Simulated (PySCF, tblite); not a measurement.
**C₄H₁₀AlBrO: geometry, infrared bands and NMR shifts**

Aim: predict the infrared bands and NMR shifts of C₄H₁₀AlBrO (`CCCC[O][AlH][Br]`).

Computed with tblite 0.8.0 and PySCF 2.14.0, with density-fitted response routines of our own, on a single molecule in the gas phase. Atoms are numbered from 0 throughout.

## Step 1: The molecule as given

17 atoms, charge 0, multiplicity 1; geometry from: force field or distance geometry start.

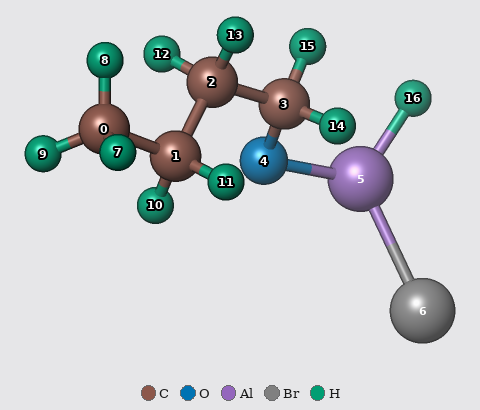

As it starts; carbon brown, oxygen blue, aluminium purple, bromine grey, hydrogen teal, atoms numbered.

## Step 2: Optimising the geometry with GFN2-xTB

The job: settings as JSON, then the geometry in Å.

```
{"job": {"kind": "relax", "xc": "GFN2-xTB", "basis": "xTB"}, "charge": 0, "multiplicity": 1}
C     -2.451400    -1.158500     0.316100
C     -0.969000    -0.928300     0.363400
C     -0.685900     0.550300     0.321400
C      0.782800     0.874200     0.360900
O      1.486200     0.298600    -0.679900
Al     3.248400     0.806000    -0.427200
Br     4.742500    -0.910700     0.235400
H     -2.698000    -1.794800     1.212200
H     -2.951700    -0.179500     0.459000
H     -2.788000    -1.676700    -0.621000
H     -0.477000    -1.497900    -0.438000
H     -0.569800    -1.302200     1.356300
H     -1.141500     0.931700    -0.612300
H     -1.147000     1.091800     1.173100
H      1.206600     0.581300     1.359100
H      0.904400     1.975500     0.327600
H      3.501300     2.351300    -0.066500
```

Launch:

```bash
$ OMP_NUM_THREADS=1 python probes_run.py task.json out
```

One launch serves the whole session: the jobs run in the order shown.

Log:

```text
step      E/eV     max force
  0    -625.13085    3.109
  1    -625.45919    2.097
  2    -625.68452    0.955
  3    -625.75177    0.822
  4    -625.82203    0.478
  5    -625.83352    0.393
  6    -625.85020    0.387
  7    -625.85755    0.443
  8    -625.88329    0.403
  9    -625.89613    0.300
 10    -625.91090    0.293
 11    -625.92861    0.416
 12    -625.95686    0.622
 13    -625.99662    0.684
 14    -626.04586    0.564
 15    -626.09362    0.573
 16    -626.13755    0.683
 17    -626.18764    0.677
 18    -626.22678    0.496
 19    -626.25250    0.485
 20    -626.28263    0.544
 21    -626.31259    0.565
 22    -626.36977    0.402
 23    -626.38747    0.288
 24    -626.40701    0.291
 25    -626.41724    0.256
 26    -626.43399    0.274
 27    -626.45029    0.349
 28    -626.46879    0.312
 29    -626.48685    0.309
 30    -626.50488    0.284
 31    -626.52181    0.284
 32    -626.53846    0.335
 33    -626.55578    0.336
 34    -626.57647    0.356
 35    -626.60370    0.440
 36    -626.61809    0.355
 37    -626.62973    0.238
 38    -626.63810    0.207
 39    -626.64510    0.191
 40    -626.65206    0.192
 41    -626.65836    0.185
 42    -626.66302    0.181
 43    -626.66629    0.122
 44    -626.66931    0.129
 45    -626.67176    0.111
 46    -626.67448    0.124
 47    -626.67792    0.132
 48    -626.68211    0.139
 49    -626.68641    0.146
 50    -626.69028    0.136
 51    -626.69358    0.137
 52    -626.69667    0.139
 53    -626.69982    0.143
 54    -626.70278    0.148
 55    -626.70559    0.127
 56    -626.70810    0.109
 57    -626.71055    0.125
 58    -626.71302    0.156
 59    -626.71602    0.155
 60    -626.71903    0.130
 61    -626.72205    0.116
 62    -626.72480    0.134
 63    -626.72735    0.148
 64    -626.72975    0.141
 65    -626.73220    0.109
 66    -626.73456    0.103
 67    -626.73670    0.120
 68    -626.73860    0.135
 69    -626.74109    0.152
 70    -626.74393    0.149
 71    -626.74720    0.127
 72    -626.74953    0.126
 73    -626.75115    0.097
 74    -626.75221    0.083
 75    -626.75354    0.083
 76    -626.75514    0.091
 77    -626.75724    0.093
 78    -626.75879    0.083
 79    -626.76002    0.073
 80    -626.76125    0.078
 81    -626.76288    0.091
 82    -626.76487    0.101
 83    -626.76688    0.104
 84    -626.76875    0.086
 85    -626.77052    0.081
 86    -626.77221    0.081
 87    -626.77436    0.110
 88    -626.77656    0.117
 89    -626.77835    0.107
 90    -626.78003    0.088
 91    -626.78146    0.081
 92    -626.78276    0.068
 93    -626.78425    0.087
 94    -626.78580    0.089
 95    -626.78697    0.091
 96    -626.78795    0.076
 97    -626.78971    0.091
 98    -626.79156    0.109
 99    -626.79323    0.094
100    -626.79438    0.085
101    -626.79515    0.068
102    -626.79572    0.050
103    -626.79613    0.044
104    -626.79643    0.041
105    -626.79664    0.035
106    -626.79682    0.030
107    -626.79699    0.025
108    -626.79713    0.022
109    -626.79723    0.018
110    -626.79730    0.016
111    -626.79737    0.021
112    -626.79745    0.021
113    -626.79752    0.021
114    -626.79759    0.020
115    -626.79766    0.021
116    -626.79776    0.026
117    -626.79788    0.025
118    -626.79797    0.017
119    -626.79802    0.014
120    -626.79804    0.009
```

Along the way: (not every step is listed)

```csv
step,energy from step 0 (eV),largest force (eV/Å)
0,0.0000,3.1094
1,-0.3283,2.0968
2,-0.5537,0.9553
3,-0.6209,0.8220
4,-0.6912,0.4783
5,-0.7027,0.3927
6,-0.7193,0.3867
7,-0.7267,0.4434
8,-0.7524,0.4031
18,-1.0959,0.4963
28,-1.3379,0.3122
38,-1.5072,0.2067
48,-1.5513,0.1391
58,-1.5822,0.1561
68,-1.6078,0.1349
78,-1.6279,0.0827
88,-1.6457,0.1171
98,-1.6607,0.1087
108,-1.6663,0.0224
115,-1.6668,0.0206
116,-1.6669,0.0261
117,-1.6670,0.0251
118,-1.6671,0.0169
119,-1.6672,0.0137
120,-1.6672,0.0091
```

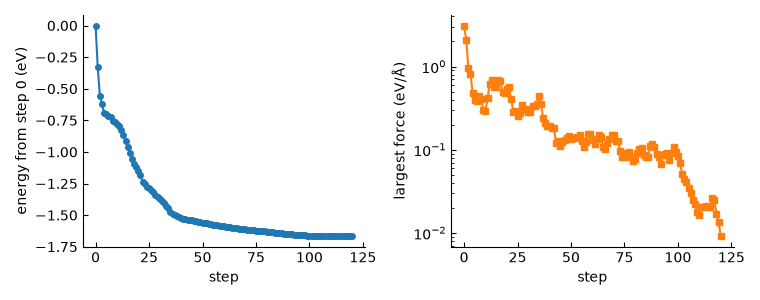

Energy and force, step by step.

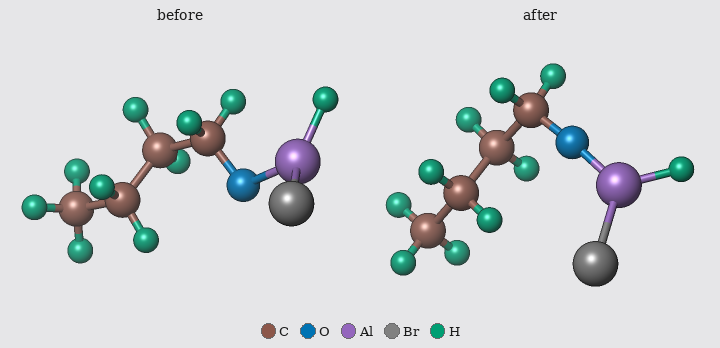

Before and after, at one scale.

Close pairs (by a distance rule), those that changed most:

```csv
bond,before (Å),after (Å),change (Å)
O4–Al5,1.851,1.636,-0.215
Al5–Br6,2.370,2.249,-0.121
Al5–H16,1.607,1.508,-0.099
C1–H11,1.134,1.093,-0.041
C0–H7,1.126,1.087,-0.039
C0–H9,1.122,1.088,-0.034
C3–H14,1.123,1.096,-0.027
C2–C3,1.505,1.527,+0.023
```

The end geometry stands in the next job.

## Step 3: Harmonic vibrations with GFN2-xTB

The job: settings as JSON, then the geometry in Å.

```
{"job": {"kind": "ir", "xc": "GFN2-xTB", "basis": "xTB"}, "charge": 0, "multiplicity": 1}
C     -1.998542    -1.400964     0.039915
C     -0.761219    -0.747787     0.641702
C     -0.739996     0.759906     0.399094
C      0.509001     1.424376     0.975041
O      1.669023     0.975508     0.330972
Al     2.932989     0.378357    -0.519632
Br     3.439241    -1.807890    -0.667286
H     -1.987603    -2.472925     0.221526
H     -2.903051    -0.985989     0.480358
H     -2.035943    -1.236216    -1.034952
H      0.132874    -1.198320     0.199518
H     -0.733129    -0.939980     1.716889
H     -0.773527     0.957952    -0.675703
H     -1.614801     1.223136     0.859815
H      0.593566     1.197039     2.043802
H      0.444490     2.511415     0.851611
H      3.819631     1.374412    -1.223119
```

Log:

```text
mode    cm-1     km/mol
  1      12.6      1.71
  2      43.0      0.69
  3      74.4      0.13
  4     104.8      7.72
  5     141.3      1.85
  6     211.6     13.75
  7     236.6      0.52
  8     264.5      1.20
  9     334.3      0.89
 10     424.6     62.54
 11     429.8     49.02
 12     518.3      8.84
 13     596.4    134.92
 14     706.5    126.58
 15     788.3      2.69
 16     870.3      0.38
 17     909.0      5.46
 18     977.3      5.21
 19    1030.1      8.44
 20    1095.2      1.04
 21    1125.7      6.09
 22    1143.5      3.04
 23    1215.6    188.50
 24    1225.8     27.62
 25    1247.9     44.98
 26    1279.0      9.38
 27    1303.1      1.26
 28    1340.5      2.64
 29    1366.1      0.97
 30    1417.8      1.71
 31    1471.7      1.38
 32    1475.3      0.07
 33    1487.6      0.43
 34    1503.0      3.43
 35    1505.7      1.94
 36    1970.4    211.52
 37    2912.7     37.28
 38    2928.9     42.65
 39    2946.1     25.58
 40    2964.7     32.70
 41    2977.4     56.03
 42    2982.1     48.37
 43    3028.1     57.89
 44    3033.2     42.59
 45    3042.6     26.64
```

Which atoms move in the most intense modes:

```csv
cm⁻¹,km/mol,atoms
425,62.5,"H16 45 %, Al5 27 %"
430,49.0,"Al5 43 %, H16 27 %, Br6 16 %"
596,134.9,"H16 79 %, C3 11 %"
706,126.6,"Al5 43 %, C3 21 %, H16 14 %"
1216,188.5,"O4 34 %, C3 21 %"
1970,211.5,H16 96 %
2977,56.0,"H11 77 %, H12 11 %"
3028,57.9,"H8 69 %, H9 21 %"
```

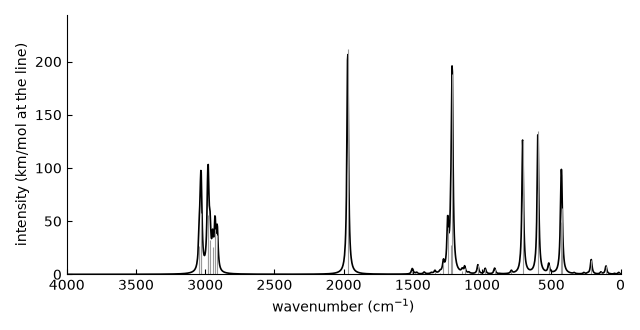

The infrared spectrum from these modes, unscaled. Lines are broadened to a width of 14 cm⁻¹ (Lorentzian).

## Step 4: NMR shieldings: PBE0/pcSseg-1

The job, as its differences from that of step 3:

```diff
@@ -1,2 +1,2 @@
-{"job": {"kind": "ir", "xc": "GFN2-xTB", "basis": "xTB"}, "charge": 0, "multiplicity": 1}
+{"job": {"kind": "nmr", "xc": "PBE0", "basis": "pcSseg-1"}, "charge": 0, "multiplicity": 1}
 C     -1.998542    -1.400964     0.039915
```

Level: GIAO PBE0/pcSseg-1 NMR shielding, non-relativistic, gas phase.

Log:

```text
coarse grid: 64304 points
cycle   1  E = -3049.2353577744  dE = -6.233e-01  |g| = 1.027e+00  |ddm| = 3.587e+00
cycle   2  E = -3048.9672901166  dE =  2.681e-01  |g| = 1.437e+00  |ddm| = 1.523e+00
cycle   3  E = -3049.3465960426  dE = -3.793e-01  |g| = 3.246e-01  |ddm| = 1.226e+00
cycle   4  E = -3049.3645085825  dE = -1.791e-02  |g| = 6.929e-02  |ddm| = 2.457e-01
cycle   5  E = -3049.3655367347  dE = -1.028e-03  |g| = 2.491e-02  |ddm| = 7.425e-02
cycle   6  E = -3049.3656789650  dE = -1.422e-04  |g| = 3.107e-03  |ddm| = 2.061e-02
cycle   7  E = -3049.3656802037  dE = -1.239e-06  |g| = 1.046e-03  |ddm| = 3.127e-03
final grid: 134728 points
cycle   8  E = -3049.3656893069  dE = -6.165e-09  |g| = 1.126e-03  |ddm| = 2.142e-03
cycle   9  E = -3049.3656892096  dE =  9.731e-08  |g| = 1.303e-03  |ddm| = 1.906e-03
cycle  10  E = -3049.3656896008  dE = -3.912e-07  |g| = 1.616e-04  |ddm| = 1.033e-03
cycle  11  E = -3049.3656896050  dE = -4.214e-09  |g| = 2.194e-05  |ddm| = 1.071e-04
cycle  12  E = -3049.3656896051  dE = -9.095e-11  |g| = 4.708e-06  |ddm| = 2.030e-05
converged SCF energy = -3049.3656896051

GIAO shielding tensors (ppm)
atom      isotropic    diamagn.    paramagn.     s11        s22        s33       span
  0 C      169.837     246.166     -76.329    159.452    162.731    187.327     27.875
  1 C      161.841     248.843     -87.002    147.836    167.580    170.107     22.271
  2 C      144.489     249.934    -105.446    131.638    139.327    162.502     30.865
  3 C      115.592     241.371    -125.778     86.845    106.920    153.011     66.166
  4 O      250.146     399.223    -149.077    171.993    266.662    311.783    139.789
  5 Al     431.561     795.467    -363.906    390.240    423.782    480.662     90.422
  6 Br    2624.706    3126.005    -501.299   2339.719   2524.162   3010.237    670.518
  7 H       30.284      28.666       1.618     25.546     27.855     37.451     11.905
  8 H       30.718      29.117       1.601     26.403     28.515     37.236     10.834
  9 H       30.803      30.363       0.440     26.707     29.175     36.528      9.821
 10 H       29.556      33.921      -4.365     22.530     29.066     37.072     14.541
 11 H       30.513      32.118      -1.604     26.217     29.704     35.619      9.402
 12 H       30.250      33.073      -2.823     27.023     29.681     34.045      7.023
 13 H       30.359      31.837      -1.478     25.960     29.350     35.768      9.808
 14 H       27.489      28.983      -1.494     22.696     26.995     32.775     10.079
 15 H       26.978      27.960      -0.982     21.303     27.201     32.431     11.128
 16 H       27.474      28.011      -0.537     22.228     25.336     34.859     12.631
```

Run time: 61 s. Hardware: 1 thread of Arm Neoverse N1, shared host; peak memory 1 GiB.

The references, computed at this level on geometries of the same kind, shield at (ppm): ¹H TMS 31.72, ¹³C TMS 186.9, ¹⁷O H2O 336.1, ²⁷Al AlH4- 490.0, ⁷⁹Br HBr 2622. Their shielding less the atom's gives the shift. The references are single molecules in the gas phase, so shifts against H2O, NH3, PH3, H3PO4 or CFCl3 are not on the usual liquid scales and can be off by tens of ppm. Shifts against hydride references such as AlH4− lie on their own scale. Atoms listed in one row are averaged.

```csv
atoms,environment,σ (ppm),δ (ppm)
C3,sp3 CH2 bonded to O,115.6,71.3
C2,sp3 CH2,144.5,42.4
C1,sp3 CH2,161.8,25.1
C0,methyl carbon,169.8,17.1
"H14, H15",hydrogen on an sp3 CH2 bonded to O,27.23,4.48
H16,"hydrogen on an aluminium bonded to Br, O",27.47,4.24
"H10, H11",hydrogen on an sp3 CH2,30.03,1.68
"H12, H13",hydrogen on an sp3 CH2,30.30,1.41
"H7, H8, H9",hydrogen on a methyl carbon,30.60,1.12
O4,"oxygen bonded to C, Al",250.1,85.9
Al5,"aluminium bonded to Br, O, H",431.6,58.4
Br6,bromine bonded to Al,2625,-3
```

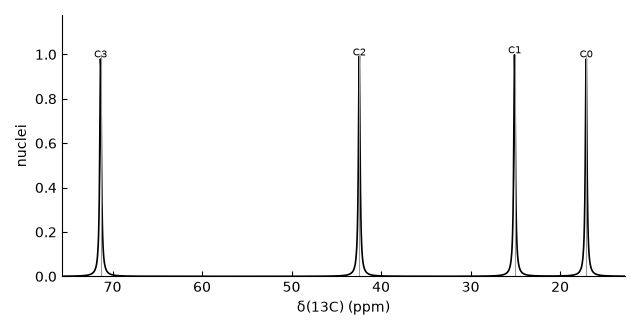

¹³C lines at the computed shifts, without couplings. Lines are broadened to a width of 0.22 ppm (Lorentzian).

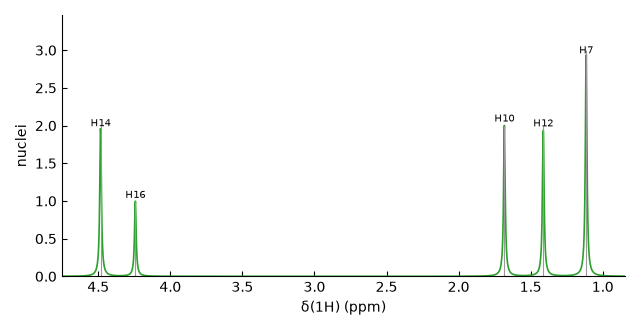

¹H lines at the computed shifts, without couplings. Lines are broadened to a width of 0.01 ppm (Lorentzian).

Charges from the same density, by scheme (e):

```csv
atoms,Mulliken,IAO,Hirshfeld,ESP fit
C0,-0.26,-0.42,-0.12,-0.41
C1,-0.30,-0.24,-0.07,0.36
C2,-0.28,-0.26,-0.07,0.05
C3,0.18,-0.03,0.02,-0.13
O4,-0.76,-0.66,-0.29,-0.35
Al5,1.01,0.94,0.53,0.74
Br6,-0.40,-0.31,-0.18,-0.27
```

ESP fit charges:

C0 -0.41; C1 0.36; C2 0.05; C3 -0.13; O4 -0.35; Al5 0.74; Br6 -0.27; H7 0.10; H8 0.07; H9 0.08; H10 -0.10; H11 -0.07; H12 0.01; H13 -0.01; H14 0.08; H15 0.08; H16 -0.24

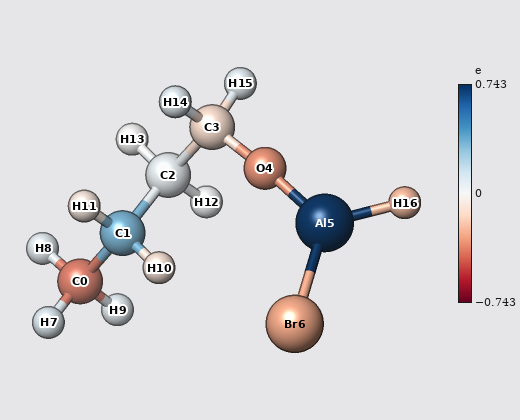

ESP fit charges, as colours on the atoms.

Mayer bond orders: C0–C1 1.07, C1–C2 1.02, C2–C3 1.05, C3–O4 0.84, O4–Al5 0.97, Al5–Br6 0.94.

## Step 5: Outcome

| quantity | value |
| --- | --- |
| strongest single infrared mode (GFN2-xTB) | 1970 cm⁻¹, 212 km/mol |
| zero-point energy (GFN2-xTB) | 83.9 kcal/mol |
| ¹³C shifts against TMS (PBE0/pcSseg-1) | 71.3, 42.4, 25.1, 17.1 ppm |
| ¹H shifts against TMS (PBE0/pcSseg-1, means over atoms taken as alike) | 4.48, 4.24, 1.68, 1.41, 1.12 ppm |
| ¹⁷O shifts against H2O (PBE0/pcSseg-1) | 85.9 ppm |
| ²⁷Al shifts against AlH4- (PBE0/pcSseg-1) | 58.4 ppm |
| ⁷⁹Br shifts against HBr (PBE0/pcSseg-1) | -3 ppm |

Over 120 steps the energy fell by 1.667 eV; of the close pairs, O4–Al5 changed most, 1.851 to 1.636 Å. No mode is imaginary among the 45: a minimum at this level. The strongest single mode, at 1970 cm⁻¹, moves mainly H16. GFN2-xTB is a fitted tight-binding method: band positions and strengths are rough. Its intensities can rank the bands wrongly. C3 (sp3 CH2 bonded to O) lies farthest downfield among carbon, at 71.3 ppm; deshielded by the electronegative neighbour. H14, H15 (mean) (hydrogen on an sp3 CH2 bonded to O) lies farthest downfield among hydrogen, at 4.48 ppm; its carbon carries O, which withdraws density. At PBE0/pcSseg-1: The largest span, 671 ppm, is at Br6, where the paramagnetic term is -501 ppm. Spin-orbit coupling is left out, which matters for shieldings and couplings at and beside the heavy atoms.
